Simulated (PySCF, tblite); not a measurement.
# MnNCl₄ (-2): changes of charge

What do calculations give for the changes of charge of MnNCl₄ (-2) (`[N]#[Mn-2]([Cl])([Cl])([Cl])[Cl]`)?

Programs: tblite 0.8.0 and PySCF 2.14.0, with routines of our own; each step states its level. All values are computed. Atoms count from 0.

## 1. The starting structure

6 atoms, charge -2, multiplicity 1; geometry from: start built from the parent or by distance geometry.

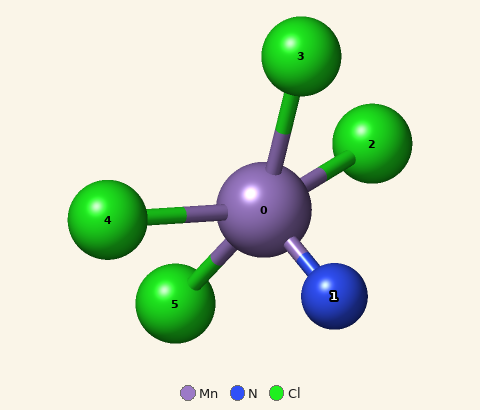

The starting geometry (manganese light purple, nitrogen blue, chlorine green); sticks join atoms by distance alone.

## 2. Optimising the geometry with GFN2-xTB

What the job is given:

```
{"job": {"kind": "relax", "xc": "GFN2-xTB", "basis": "xTB"}, "charge": -2, "multiplicity": 1}
Mn     0.016100    -0.006100     0.075200
N     -0.014000     0.005800     1.593600
Cl     2.182200     0.005400    -0.416200
Cl    -0.013700     2.178600    -0.442400
Cl    -2.166200    -0.015300    -0.417000
Cl     0.001900    -2.164400    -0.436400
```

Run with:

```
OMP_NUM_THREADS=1 python redox_run.py task.json out
```

This one command runs all jobs of the session in turn.

Output:

```text
step      E/eV     max force
  0    -666.74216    1.088
  1    -666.74783    0.859
  2    -666.75442    0.219
  3    -666.75671    0.135
  4    -666.75951    0.201
  5    -666.76037    0.117
  6    -666.76058    0.056
  7    -666.76074    0.071
  8    -666.76092    0.090
  9    -666.76103    0.059
 10    -666.76107    0.024
 11    -666.76110    0.032
 12    -666.76112    0.035
 13    -666.76114    0.019
 14    -666.76114    0.005
```

The steps of the relaxation:

```csv
step,energy from step 0 (eV),largest force (eV/Å)
0,0.0000,1.0876
1,-0.0057,0.8593
2,-0.0123,0.2189
3,-0.0145,0.1354
4,-0.0173,0.2011
5,-0.0182,0.1168
6,-0.0184,0.0564
7,-0.0186,0.0714
8,-0.0188,0.0902
9,-0.0189,0.0594
10,-0.0189,0.0236
11,-0.0189,0.0324
12,-0.0190,0.0347
13,-0.0190,0.0191
14,-0.0190,0.0049
```

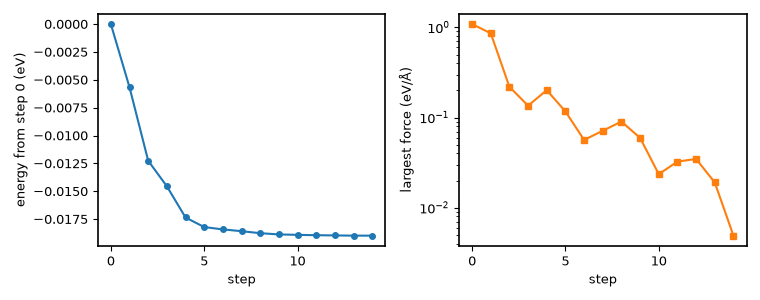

Energy and force, step by step.

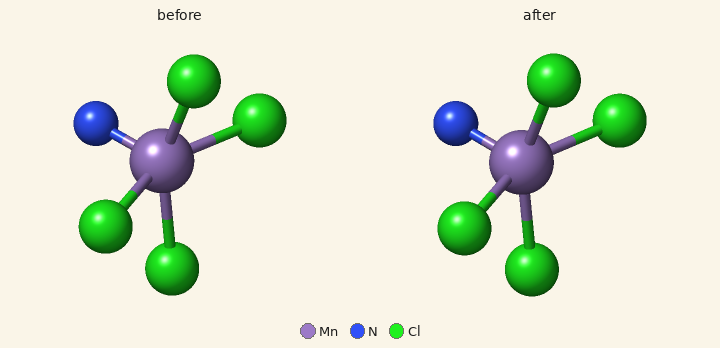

The geometry before (left) and after (right).

Distances of close pairs at the start and the end, largest changes first:

```csv
bond,before (Å),after (Å),change (Å)
Mn0–Cl2,2.221,2.251,+0.030
Mn0–Cl5,2.218,2.247,+0.029
Mn0–N1,1.519,1.536,+0.017
Mn0–Cl4,2.237,2.252,+0.014
Mn0–Cl3,2.245,2.247,+0.002
```

The end geometry stands in the next job.

## 3. Infrared spectrum with GFN2-xTB

What the job is given:

```
{"job": {"kind": "ir", "xc": "GFN2-xTB", "basis": "xTB"}, "charge": -2, "multiplicity": 1}
Mn     0.000749     0.000834     0.064489
N     -0.001729     0.003886     1.600629
Cl     2.200450     0.008804    -0.413339
Cl    -0.007016     2.190731    -0.439488
Cl    -2.197521    -0.009486    -0.422112
Cl     0.011311    -2.190788    -0.433319
```

Output:

```text
mode    cm-1     km/mol
  1      32.0      0.00
  2     156.4      7.95
  3     157.2      8.36
  4     165.5      1.81
  5     165.8      5.88
  6     173.4      0.00
  7     228.1      0.44
  8     228.9      1.06
  9     264.1      4.74
 10     282.3    106.04
 11     282.6    108.03
 12    1196.2      8.54
ZPE 19.934  H(298)-E 46.592  G(298)-E -70.793 kJ/mol  S 393.71 J/(mol K)
```

Which atoms move in the most intense modes:

```csv
cm⁻¹,km/mol,atoms
156,8.0,"Cl4 31 %, Cl2 30 %, Cl3 13 %, Cl5 12 %"
157,8.4,"Cl3 31 %, Cl5 30 %, Cl4 13 %, Cl2 13 %"
166,1.8,"Cl4 29 %, Cl2 29 %, Cl5 16 %, Cl3 15 %"
166,5.9,"Mn0 28 %, Cl5 23 %, Cl3 22 %"
264,4.7,"Cl3 20 %, Cl5 20 %, Cl2 20 %, Cl4 19 %"
282,106.0,"Mn0 64 %, N1 23 %"
283,108.0,"Mn0 66 %, N1 21 %"
1196,8.5,"N1 79 %, Mn0 21 %"
```

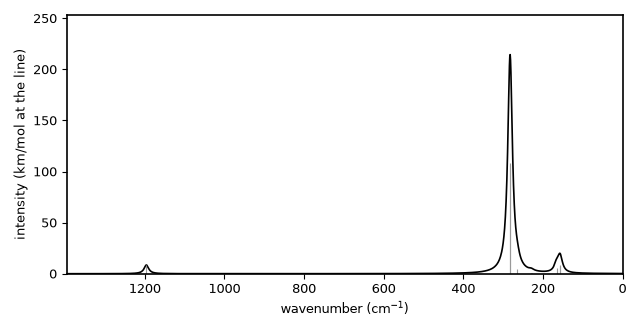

The infrared spectrum from these modes, unscaled. Lines are broadened to a width of 14 cm⁻¹ (Lorentzian).

## 4. Geometry optimisation at PBE-D3(BJ)/ma-def2-SVP

Settings changed since step 3:

```diff
@@ -1,2 +1,2 @@
-{"job": {"kind": "ir", "xc": "GFN2-xTB", "basis": "xTB"}, "charge": -2, "multiplicity": 1}
+{"job": {"xc": "PBE", "basis": "ma-def2-SVP", "d3": "d3bj", "grid": 1, "kind": "geom"}, "charge": -2, "multiplicity": 1}
 Mn     0.000749     0.000834     0.064489
```

Output:

```text
step   0  E = -3044.98061712  max force = 0.057258
step   1  E = -3044.99093189  max force = 0.011315
step   2  E = -3044.99110274  max force = 0.001642
step   3  E = -3044.99098197  max force = 0.004755
step   4  E = -3044.99111440  max force = 0.003021
step   5  E = -3044.99113124  max force = 0.001135
step   6  E = -3044.99112000  max force = 0.002154
step   7  E = -3044.99111123  max force = 0.002858
step   8  E = -3044.99112047  max force = 0.002049
step   9  E = -3044.99113292  max force = 0.001371
step  10  E = -3044.99114086  max force = 0.000624
step  11  E = -3044.99113702  max force = 0.000396
step  12  E = -3044.99113942  max force = 0.000394
optimisation converged
```

Wall time 4 min (1 thread of Arm Neoverse V1, shared host); peak memory 0.46 GiB.

Step by step: (the energy doesn't fall at every step)

```csv
step,energy from step 0 (eV),largest force component (eV/Å)
0,0.0000,2.9443
1,-0.2807,0.5818
2,-0.2853,0.0844
3,-0.2820,0.2445
4,-0.2856,0.1553
5,-0.2861,0.0584
6,-0.2858,0.1108
7,-0.2856,0.1470
8,-0.2858,0.1054
9,-0.2861,0.0705
10,-0.2864,0.0321
11,-0.2863,0.0204
12,-0.2863,0.0203
```

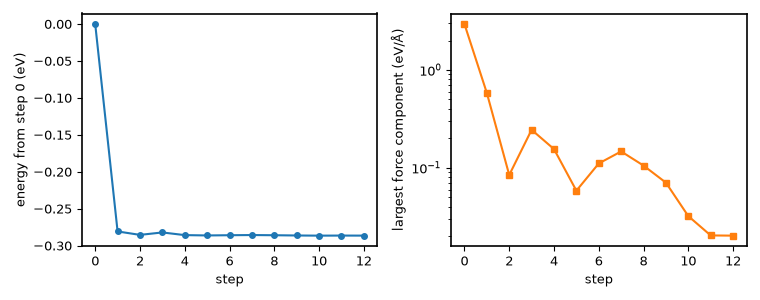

Energy and force, step by step.

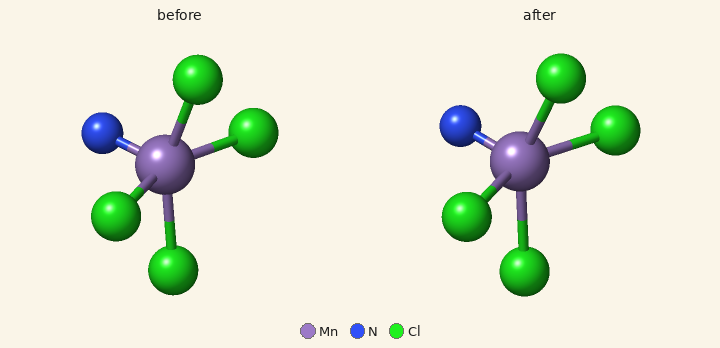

The geometry before (left) and after (right).

Distances of close pairs at the start and the end, largest changes first:

```csv
bond,before (Å),after (Å),change (Å)
Mn0–Cl2,2.251,2.374,+0.123
Mn0–Cl4,2.252,2.372,+0.120
Mn0–Cl5,2.247,2.364,+0.117
Mn0–Cl3,2.247,2.360,+0.112
Mn0–N1,1.536,1.498,-0.038
```

The next job starts from the end point, and lists it.

```csv
at the end point,value
"rotational constants (GHz, main isotopes)","1.186, 1.167, 0.682"
```

## 5. Single point (MnNCl4 (-2)): BP86-D3(BJ)/ma-def2-SVP

Geometry: PBE-D3(BJ)/ma-def2-SVP.

What the job is given:

```
{"job": {"kind": "sp", "xc": "BP86", "basis": "ma-def2-SVP", "d3": "d3bj", "grid": 2}, "charge": -2, "multiplicity": 1}
Mn    -0.000615     0.007469     0.113724
N     -0.039408     0.101703     1.608581
Cl     2.324376    -0.015435    -0.364929
Cl     0.006898     2.255997    -0.601498
Cl    -2.297496    -0.018754    -0.477281
Cl     0.012225    -2.316445    -0.321974
```

Output:

```text
coarse grid: 37840 points
cycle   1  E = -3037.6108501123  dE =  7.554e+00  |g| = 4.750e+00  |ddm| = 9.539e+00
cycle   2  E = -2994.0243028994  dE =  4.359e+01  |g| = 1.128e+01  |ddm| = 7.524e+01
cycle   3  E = -3031.1067096877  dE = -3.708e+01  |g| = 6.783e+00  |ddm| = 6.893e+01
cycle   4  E = -3036.1234113485  dE = -5.017e+00  |g| = 6.300e+00  |ddm| = 8.418e+00
cycle   5  E = -3042.4235411113  dE = -6.300e+00  |g| = 4.344e+00  |ddm| = 4.996e+00
cycle   6  E = -3042.0476991588  dE =  3.758e-01  |g| = 4.941e+00  |ddm| = 3.274e+00
cycle   7  E = -3040.9842164488  dE =  1.063e+00  |g| = 5.562e+00  |ddm| = 2.742e+00
cycle   8  E = -3041.8369079520  dE = -8.527e-01  |g| = 5.217e+00  |ddm| = 7.473e-01
cycle   9  E = -3044.8114770376  dE = -2.975e+00  |g| = 3.286e+00  |ddm| = 2.093e+00
cycle  10  E = -3038.3594829515  dE =  6.452e+00  |g| = 4.361e+00  |ddm| = 5.700e+01
cycle  11  E = -3043.7575071987  dE = -5.398e+00  |g| = 4.144e+00  |ddm| = 5.675e+01
...
cycle 166  E = -3046.3990946937  dE = -2.148e-08  |g| = 1.489e-04  |ddm| = 7.672e-04
cycle 167  E = -3046.3990947095  dE = -1.573e-08  |g| = 1.315e-04  |ddm| = 6.643e-04
cycle 168  E = -3046.3990947212  dE = -1.171e-08  |g| = 1.155e-04  |ddm| = 5.763e-04
cycle 169  E = -3046.3990947299  dE = -8.741e-09  |g| = 1.005e-04  |ddm| = 4.984e-04
cycle 170  E = -3046.3990947366  dE = -6.729e-09  |g| = 8.366e-05  |ddm| = 4.336e-04
cycle 171  E = -3046.3990947481  dE = -1.149e-08  |g| = 1.558e-04  |ddm| = 2.930e-03
cycle 172  E = -3046.3990946281  dE =  1.200e-07  |g| = 8.999e-04  |ddm| = 8.666e-04
cycle 173  E = -3046.3990947334  dE = -1.054e-07  |g| = 3.633e-04  |ddm| = 5.188e-04
cycle 174  E = -3046.3990947538  dE = -2.035e-08  |g| = 8.734e-05  |ddm| = 3.754e-04
cycle 175  E = -3046.3990947561  dE = -2.271e-09  |g| = 3.385e-06  |ddm| = 1.226e-04
converged SCF energy = -3046.3990947561
```

Run time: 2.7 min. Hardware: 1 thread of Arm Neoverse V1, shared host; peak memory 0.46 GiB.

The fields below are evaluated on a grid from the run's orbitals.

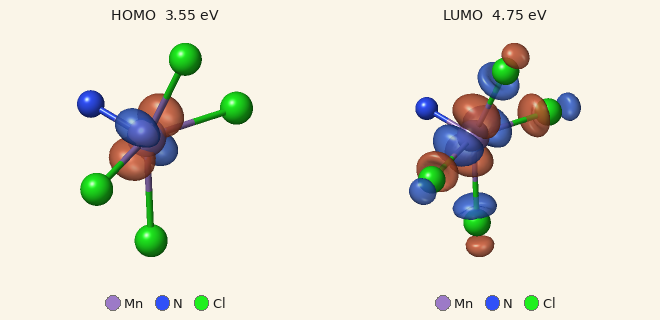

Frontier orbitals at BP86/ma-def2-SVP; each surface holds 70 % of the orbital's density, blue and red mark the sign.

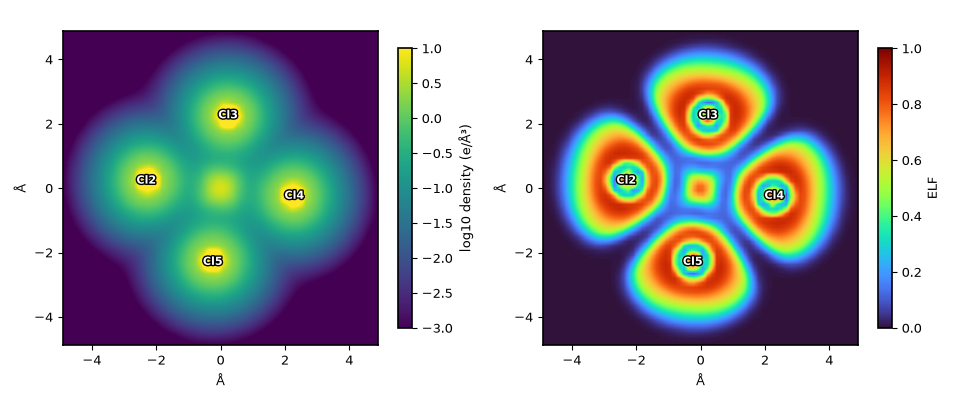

Density (left) and ELF (right) in a plane through or near 4 of the atoms.

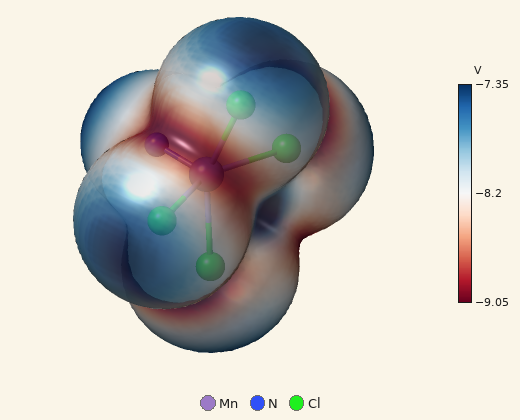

The potential that a unit positive charge feels on the 0.002 e/bohr³ surface, from -9.05 V near Cl2 to -7.35 V near Mn0.

## 6. Single point (MnNCl4− (doublet)): BP86-D3(BJ)/ma-def2-SVP

Geometry: PBE-D3(BJ)/ma-def2-SVP, that of another charge or spin state.

What the job is given:

```
{"job": {"kind": "sp", "xc": "BP86", "basis": "ma-def2-SVP", "d3": "d3bj", "grid": 2}, "charge": -1, "multiplicity": 2}
Mn    -0.000615     0.007469     0.113724
N     -0.039408     0.101703     1.608581
Cl     2.324376    -0.015435    -0.364929
Cl     0.006898     2.255997    -0.601498
Cl    -2.297496    -0.018754    -0.477281
Cl     0.012225    -2.316445    -0.321974
```

Output, shortened:

```text
final grid: 71232 points
cycle   1  E = -3031.8935212017  dE =  1.328e+01  |g| = 4.092e+00  |ddm| = 2.988e+01
cycle   2  E = -2974.3218446753  dE =  5.757e+01  |g| = 8.305e+00  |ddm| = 5.039e+01
cycle   3  E = -3029.7754702111  dE = -5.545e+01  |g| = 5.018e+00  |ddm| = 4.080e+01
cycle   4  E = -3043.7297905777  dE = -1.395e+01  |g| = 1.924e+00  |ddm| = 8.227e+00
cycle   5  E = -3042.0703118371  dE =  1.659e+00  |g| = 2.371e+00  |ddm| = 5.566e+00
cycle   6  E = -3039.8484465833  dE =  2.222e+00  |g| = 3.645e+00  |ddm| = 4.910e+00
cycle   7  E = -3046.2845500605  dE = -6.436e+00  |g| = 5.351e-01  |ddm| = 2.583e+00
cycle   8  E = -3045.1245716161  dE =  1.160e+00  |g| = 2.068e+00  |ddm| = 1.421e+00
cycle   9  E = -3045.0212522501  dE =  1.033e-01  |g| = 2.135e+00  |ddm| = 1.687e-01
cycle  10  E = -3046.2755351942  dE = -1.254e+00  |g| = 5.921e-01  |ddm| = 1.392e+00
[... 6 cycles left out ...]
cycle  17  E = -3046.4290697563  dE = -3.179e-05  |g| = 2.883e-03  |ddm| = 1.802e-02
cycle  18  E = -3046.4290791894  dE = -9.433e-06  |g| = 2.692e-03  |ddm| = 1.174e-02
cycle  19  E = -3046.4290833523  dE = -4.163e-06  |g| = 5.327e-04  |ddm| = 4.323e-03
cycle  20  E = -3046.4290833180  dE =  3.425e-08  |g| = 7.745e-04  |ddm| = 1.541e-03
cycle  21  E = -3046.4290834971  dE = -1.791e-07  |g| = 1.559e-04  |ddm| = 5.986e-04
cycle  22  E = -3046.4290835841  dE = -8.695e-08  |g| = 8.952e-05  |ddm| = 2.630e-04
cycle  23  E = -3046.4290835078  dE =  7.627e-08  |g| = 3.275e-05  |ddm| = 1.830e-04
cycle  24  E = -3046.4290835888  dE = -8.098e-08  |g| = 2.537e-05  |ddm| = 9.003e-05
cycle  25  E = -3046.4290835085  dE =  8.027e-08  |g| = 9.850e-06  |ddm| = 5.639e-05
cycle  26  E = -3046.4290835086  dE = -8.731e-11  |g| = 4.087e-06  |ddm| = 2.235e-05
converged SCF energy = -3046.4290835086
```

It took 5.1 min on 1 thread of Arm Neoverse V1, shared host; peak memory 0.6 GiB.

## 7. Optimising the geometry with GFN2-xTB

This step treats MnNCl4− (doublet).

What the job is given:

```
{"job": {"kind": "relax", "xc": "GFN2-xTB", "basis": "xTB"}, "charge": -1, "multiplicity": 2}
Mn     0.015600     0.001400     0.108400
N     -0.050100     0.110400     1.585600
Cl     2.341800    -0.023000    -0.361700
Cl     0.004400     2.270600    -0.622100
Cl    -2.300700    -0.022600    -0.465900
Cl     0.001200    -2.318200    -0.330800
```

Output:

```text
step      E/eV     max force
  0    -661.37859    5.145
  1    -661.51383    3.347
  2    -661.67441    1.862
  3    -661.92675    3.440
  4    -662.08274    1.994
  5    -662.14565    0.338
  6    -662.15111    0.266
  7    -662.15312    0.204
  8    -662.16380    0.071
  9    -662.16388    0.031
 10    -662.16392    0.027
 11    -662.16396    0.027
 12    -662.16398    0.016
 13    -662.16398    0.009
```

The steps of the relaxation:

```csv
step,energy from step 0 (eV),largest force (eV/Å)
0,0.0000,5.1445
1,-0.1352,3.3466
2,-0.2958,1.8622
3,-0.5482,3.4399
4,-0.7041,1.9936
5,-0.7671,0.3377
6,-0.7725,0.2665
7,-0.7745,0.2039
8,-0.7852,0.0708
9,-0.7853,0.0315
10,-0.7853,0.0268
11,-0.7854,0.0274
12,-0.7854,0.0156
13,-0.7854,0.0086
```

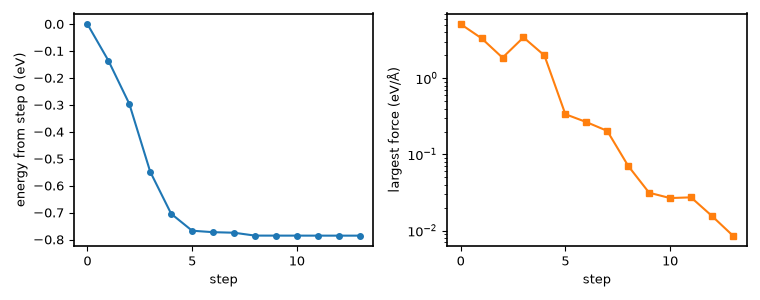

Energy and largest force along the relaxation.

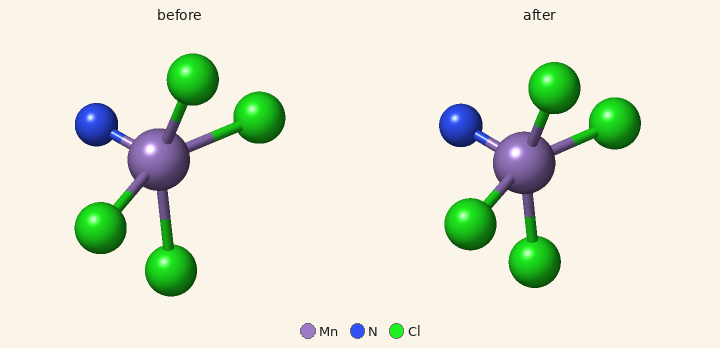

The geometry before (left) and after (right).

Close pairs (by a distance rule), those that changed most:

```csv
bond,before (Å),after (Å),change (Å)
Mn0–Cl3,2.384,2.152,-0.231
Mn0–Cl4,2.387,2.164,-0.223
Mn0–Cl5,2.361,2.151,-0.210
Mn0–Cl2,2.373,2.165,-0.209
Mn0–N1,1.483,1.535,+0.053
```

The next job starts from the end point, and lists it.

## 8. Vibrational analysis with GFN2-xTB

What the job is given:

```
{"job": {"kind": "ir", "xc": "GFN2-xTB", "basis": "xTB"}, "charge": -1, "multiplicity": 2}
Mn     0.000165     0.006247     0.043716
N     -0.036015     0.105234     1.575396
Cl     2.128380    -0.020949    -0.351239
Cl     0.014990     2.065119    -0.583826
Cl    -2.105566    -0.022834    -0.454303
Cl     0.010271    -2.114302    -0.316270
```

Output:

```text
mode    cm-1     km/mol
  1      43.7      0.01
  2     176.3      0.07
  3     178.3      6.42
  4     181.2      7.87
  5     191.7      3.36
  6     215.3      0.00
  7     261.9     99.60
  8     262.2      1.22
  9     269.7    125.73
 10     275.2    227.37
 11     306.3      1.20
 12    1189.6      2.16
ZPE 21.243  H(298)-E 46.977  G(298)-E -70.916 kJ/mol  S 395.42 J/(mol K)
```

The strongest bands and the atoms that carry them (share of the mass-weighted mode):

```csv
cm⁻¹,km/mol,atoms
178,6.4,"Cl4 30 %, Cl2 30 %, Mn0 13 %, N1 12 %"
181,7.9,"Cl3 31 %, Cl5 30 %, Mn0 15 %, N1 11 %"
192,3.4,"Mn0 38 %, Cl5 13 %, Cl3 13 %, Cl2 13 %"
262,99.6,"Cl2 30 %, Cl4 30 %, Mn0 30 %"
262,1.2,"N1 56 %, Cl3 20 %, Cl5 20 %"
270,125.7,"N1 64 %, Mn0 28 %"
275,227.4,"Mn0 60 %, Cl3 14 %, Cl5 13 %, N1 13 %"
1190,2.2,"N1 79 %, Mn0 21 %"
```

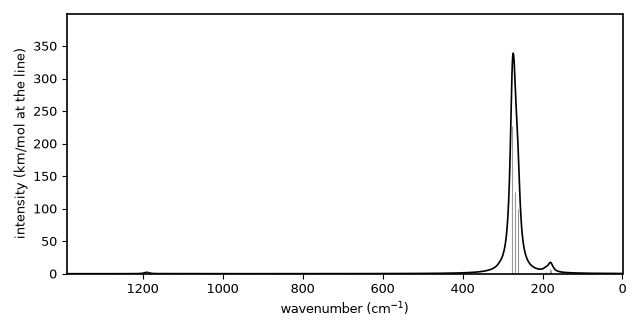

The infrared spectrum from these modes, unscaled. Lines are broadened to a width of 14 cm⁻¹ (Lorentzian).

(Continued in part 2 of 2.)
